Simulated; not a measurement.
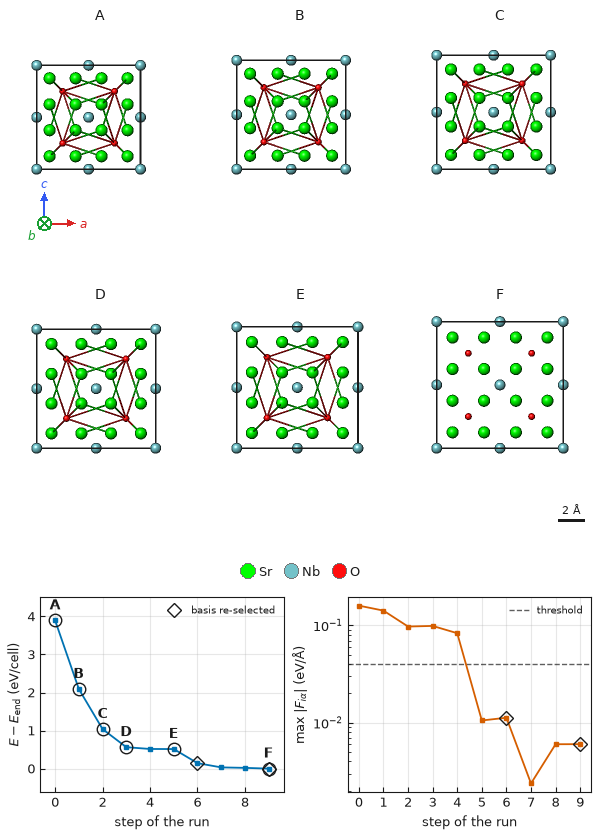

Frames of a relaxation of solid Sr$_{4}$NbO (a generated structure, set up in F-43m) (coarse preliminary run), marked on the history of the run. A ball-and-stick model of the conventional cell (4 times the calculation's cell), seen along the b axis. Lengths and directions refer to the drawn axes.

Computed with DFT PBE, scalar-relativistic, plane waves, PAW. (plane-wave cutoff 420 eV; k-point mesh 4 × 4 × 4; occupations gaussian; smearing width 0.1 eV; collinear spin; cell and atoms relaxed; force threshold 0.04 eV/Å; at most 70 steps)

Describe the path.

The largest moves relative to the cell, 0.013 Å, are those of Sr atoms. Nb and O stay in place. The volume changes by +81.2 %, with a = b = c 8.068 → 9.835 Å (+21.9 %). Some distances before and after: O–Sr 3.344 → 4.079 Å, Nb–Sr 3.346 → 4.076 Å, Sr–Sr 2.843 → 3.488 Å, Sr–Sr 2.861 → 3.466 Å. The space group stays F-43m (No. 216). The energy falls by 3.893 eV per cell of the calculation in 7 accepted moves (9 points after the start). The largest force component goes from 0.16 to 0.006 eV/Å. Pressure: 19.01 GPa at the start and −0.05 GPa at the end. The SCF was repeated twice at an unchanged geometry on a basis and grid sized afresh for the cell, which shifted the energy by 0.371 eV per cell of the calculation at most. Energy changes below include the shifts from bases selected anew. From step 0 to 1: Sr atoms move most (0.02 Å), volume +15.3 %, energy −1.802 eV per cell of the calculation. From step 1 to 2: Sr atoms move most (0.03 Å), volume +14.6 %, energy −1.053 eV per cell of the calculation. From step 2 to 3: volume +13.9 %, energy −0.475 eV per cell of the calculation. From step 3 to 5: volume +5.8 %, energy −49.3 meV per cell of the calculation. From step 5 to 9: volume +13.7 %, energy −0.514 eV per cell of the calculation.

The PBE cell relaxation behind this (6 atoms in its input) took 44 s of wall time on one thread of AMD EPYC 9R45 (Zen 5), with a peak memory of 0.57 GiB. Command: `dft run input.yaml --threads 1 --pin off --max-ram 2560MiB --backend cpu --events-out ev --progress --plain --runs-dir out`. The host was shared, so the time is rough. The program was a development build.
